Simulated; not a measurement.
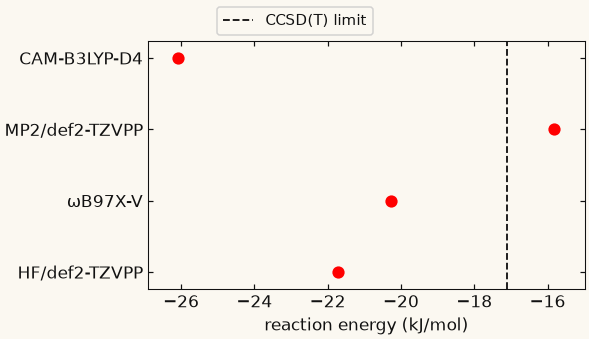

Electronic reaction energy of CH₄AlClS ([CH3][Al]([SH])[Cl]) + HF (F) → CH₄AlFS ([CH3][Al]([F])[SH]) + HCl (Cl) (SMILES in brackets) at several levels (functionals in def2-TZVPP unless a basis is named), isolated molecules at PBE0-D4 triple-zeta geometries, minima by their frequencies, no zero-point or thermal terms. The line is frozen-core CCSD(T) at the basis limit (MP2 extrapolated from triple and quadruple zeta, plus CCSD(T) less MP2 in a smaller set). The distance of MP2/def2-TZVPP to the limit includes basis error.

> Which level comes closest to the line (CCSD(T) limit), and which misses most?

Closest MP2/def2-TZVPP (−15.8 kJ/mol), against −17.1 kJ/mol; farthest CAM-B3LYP-D4 (−26.1 kJ/mol).

> Give the values.

| level | kJ/mol | less CCSD(T) limit |
| --- | --- | --- |
| CAM-B3LYP-D4 | −26.1 | −9.0 |
| MP2/def2-TZVPP | −15.8 | 1.3 |
| ωB97X-V | −20.3 | −3.2 |
| HF/def2-TZVPP | −21.7 | −4.6 |
| CCSD(T) limit | −17.1 | 0.0 |
